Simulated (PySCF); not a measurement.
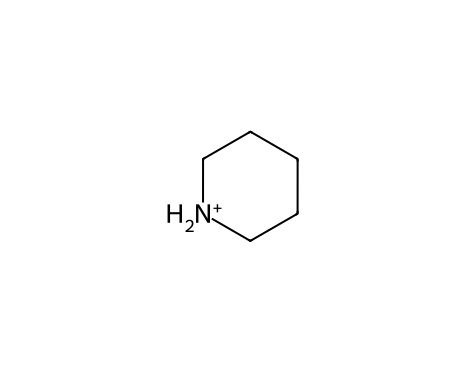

Charge +1, singlet.

Question: Give its SMILES.

Answer: C1CC[NH2+]CC1

Question: Give the formula, hydrogens included.

Answer: C5H12N, charge +1.

Question: An optimisation with GFN2-xTB gave a structure of which point group?

Answer: Cs.

More results for the same structure follow; atom numbers are the same in all pictures, views and colours differ. Computed geometry: GFN2-xTB optimisation. No frequency run is at hand to confirm it as a minimum.

### Shape

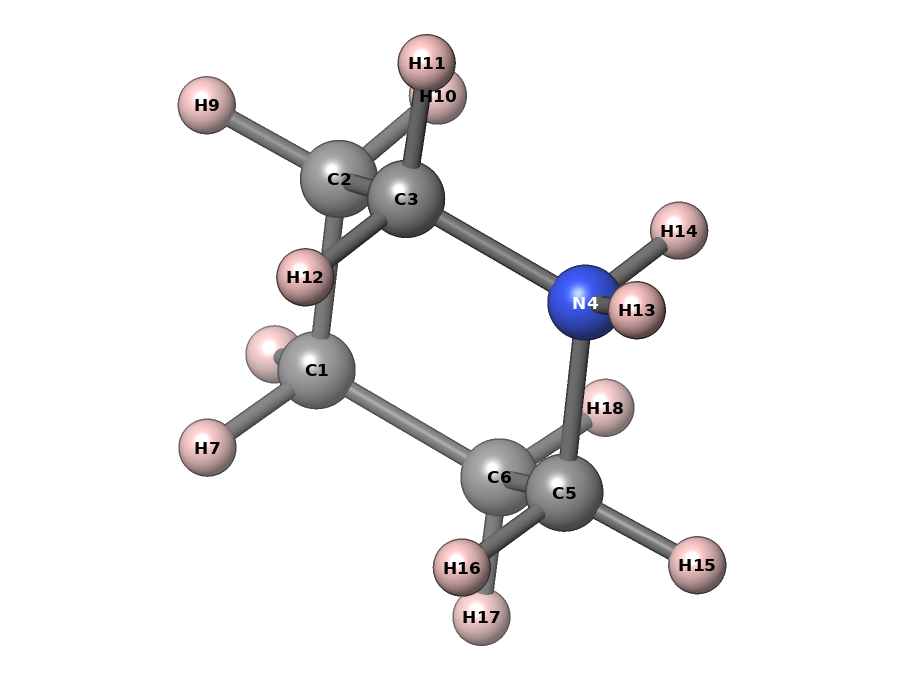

C6 lies behind C5. The molecule seen a little off the C5–C6 bond, C5 in front. Depth is shown by fading: the farther an atom, the more it takes the colour of the background. No frequency run is at hand to confirm it as a minimum.

Question: What is the torsion angle N4–C5–C6–C1? The sign is positive where the front bond must turn clockwise to cover the back bond.

Answer: −58°, synclinal (gauche). The bonds about C5–C6 are staggered.

### Electronic properties

No frequency run is at hand to confirm it as a minimum. Properties computed with PBE0/pcSseg-1, gas phase (PySCF 2.14.0).

Question: Estimate the HOMO–LUMO gap.

Answer: 9.66 eV.

Question: What is the HOMO energy (Kohn–Sham orbital)?

Answer: −13.87 eV.

### Bond orders

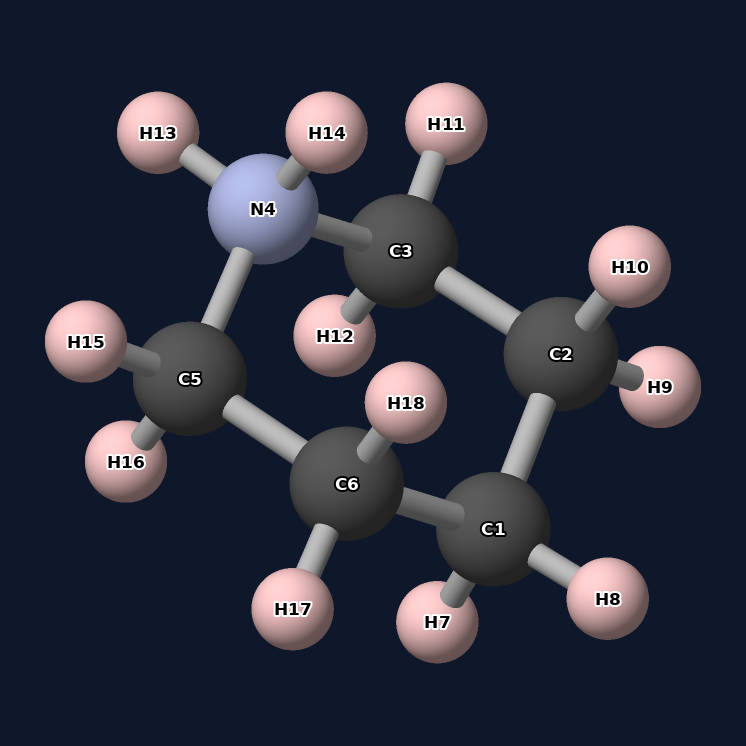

The thickness of each stick grows with its Mayer bond order. No frequency run is at hand to confirm it as a minimum. Method: PBE0/pcSseg-1 (PySCF 2.14.0).

List the Mayer bond orders of C1–C2, C1–H7, C1–H8, C3–N4, N4–H13, N4–H14, C2–C3, C3–H11, C3–H12, C2–H9, C2–H10 (one bond of each equivalent set).

```
  bond  Mayer order  length (Å)
 C1–C2         1.03       1.526
 C1–H7         0.94       1.091
 C1–H8         0.94       1.088
 C3–N4         0.87       1.489
N4–H13         0.90       1.025
N4–H14         0.90       1.028
 C2–C3         1.03       1.522
C3–H11         0.94       1.091
C3–H12         0.93       1.092
 C2–H9         0.94       1.089
C2–H10         0.94       1.092
```

### NMR shielding

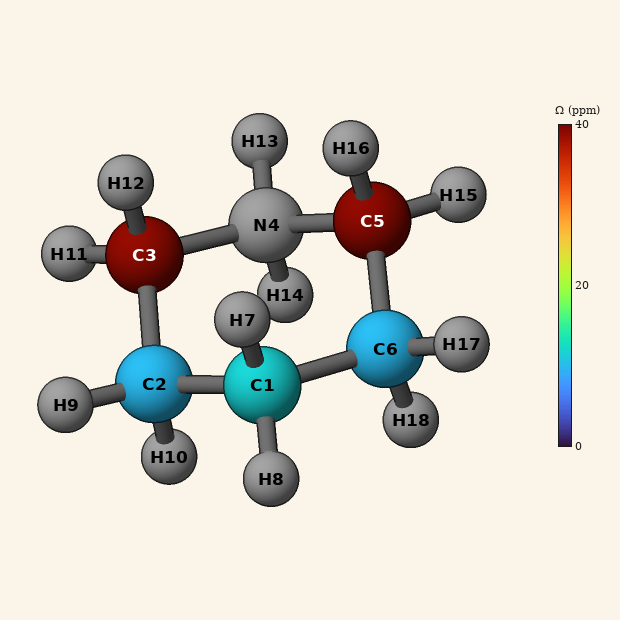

The C atoms are coloured by the span of their shielding tensor. No frequency run is at hand to confirm it as a minimum. Level of theory: GIAO PBE0/pcSseg-1 NMR shielding, non-relativistic, gas phase (PySCF 2.14.0). Principal shieldings σ11 ≤ σ22 ≤ σ33, span Ω = σ33 − σ11, skew κ = 3(σiso − σ22)/Ω.

Question: Which C atom has the most anisotropic shielding?

Answer: C3, C5, with a span of 39 ppm.

Give the shielding tensors of the C atoms.

```tsv
atom	σ11	σ22	σ33	σiso	Ω	κ
C1	157.1	157.8	168.7	161.2	11.6	0.89
C2, C6	154.1	157.5	164.0	158.5	9.9	0.31
C3, C5	120.2	125.4	159.0	134.8	38.8	0.73
```

Shieldings and span in ppm.

### Charges

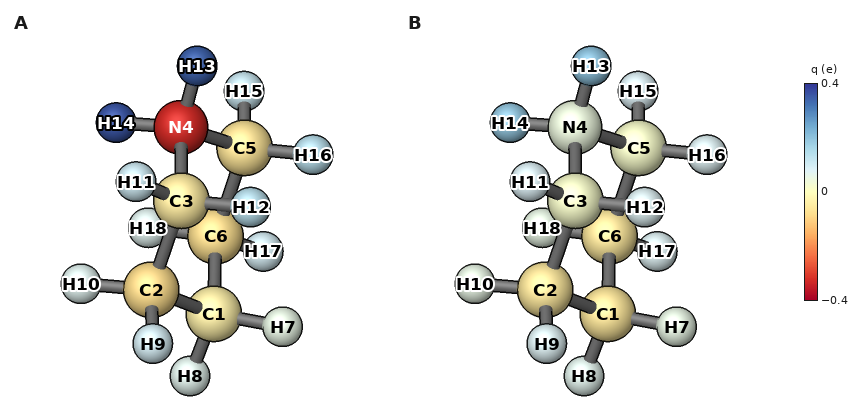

Atomic charges of one calculation by 2 schemes, on one colour scale. No frequency run is at hand to confirm it as a minimum. Computed with PBE0/pcSseg-1 (PySCF 2.14.0).

Question: The schemes are ESP-fitted, Hirshfeld. Which panel shows which?

Answer: A ESP-fitted, B Hirshfeld.

List the charges (e), one line for each set of equivalent atoms.

```tsv
atom	ESP-fitted	Hirshfeld
C1	−0.04	−0.06
C2, C6	−0.08	−0.06
C3, C5	−0.05	0.02
N4	−0.33	0.05
H7	0.05	0.05
H8	0.07	0.07
H9, H17	0.09	0.08
H10, H18	0.07	0.05
H11, H15	0.11	0.08
H12, H16	0.13	0.08
H13	0.34	0.20
H14	0.36	0.19
```

The PBE0/pcSseg-1 NMR shielding run behind this (18 atoms in its input) took 35 s of wall time on one thread (processor not recorded).
